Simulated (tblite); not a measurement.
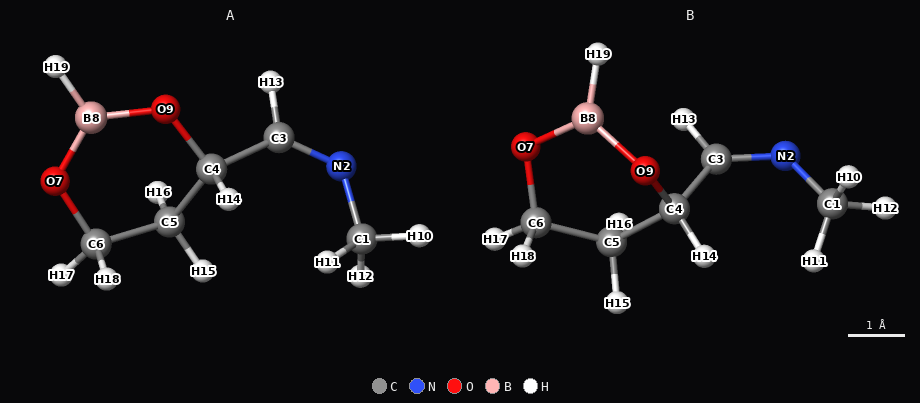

Two geometries of C₅H₁₀BNO₂, drawn at one scale. One is the start of a relaxation, the other its converged end. The picture is a ball-and-stick view, seen at a tilt.

Method: GFN2-xTB geometry optimisation, gas phase (tblite 0.8.0). 

Which of the two is the end point?

Structure A is the relaxed one. The atom that moves furthest after the best rigid fit is H12 (1.76 Å). By element the largest moves are H 1.76 Å, O 1.34 Å, C 0.72 Å, B 0.69 Å, N 0.37 Å. Some distances before and after: O7–B8 1.478 → 1.351 Å, B8–O9 1.459 → 1.351 Å, C3–C4 1.451 → 1.514 Å, C5–C6 1.494 → 1.528 Å. Bond angles that change, for instance: C6–O7–B8 109.1° → 119.6°, C4–O9–B8 110.8° → 120.3°, C3–C4–H14 117.0° → 110.3°. Groups turn about C4–O9 by about 75°, B8–O9 by about 60°, C4–C5 by about 55°. After 145 geometry steps the energy has fallen by 128.2 kJ/mol. Cost: 1.7 s on 1 thread of Arm Neoverse N1, on a shared host.
